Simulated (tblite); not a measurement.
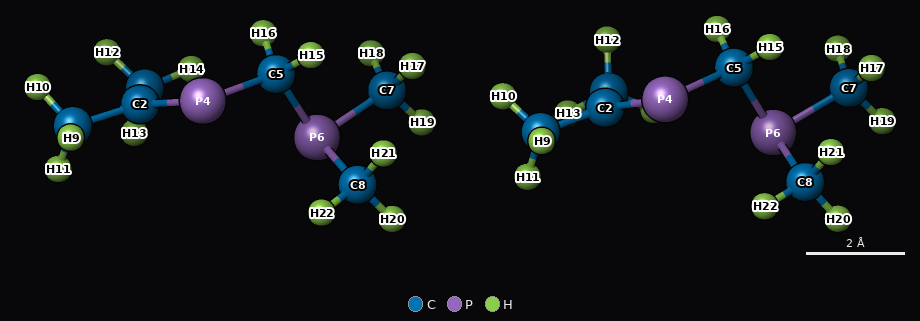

Two geometries of C6H14P2, drawn at one scale. One is the start of a relaxation, the other its converged end. A ball-and-stick model, seen from a free direction.

Computed with GFN2-xTB geometry optimisation, gas phase (tblite). 

> Which of the two is the end point?

The right one is the relaxed one. The atom that moves furthest after the best rigid fit is an H atom (0.88 Å). By element the largest moves are H 0.88 Å, C 0.27 Å, P 0.18 Å. Some distances before and after: C–P 1.759 → 1.684 Å, C–C 1.538 → 1.495 Å, C–P 1.887 → 1.866 Å, C–P 1.848 → 1.867 Å. Among the angles between lasting bonds that change: P–C–P 116.2° → 112.1°, C–P–C 101.1° → 97.9°, C–C–H 113.9° → 111.4°. Groups turn about C–C by about 50°. The energy falls by 24.8 kJ/mol in 147 geometry steps.
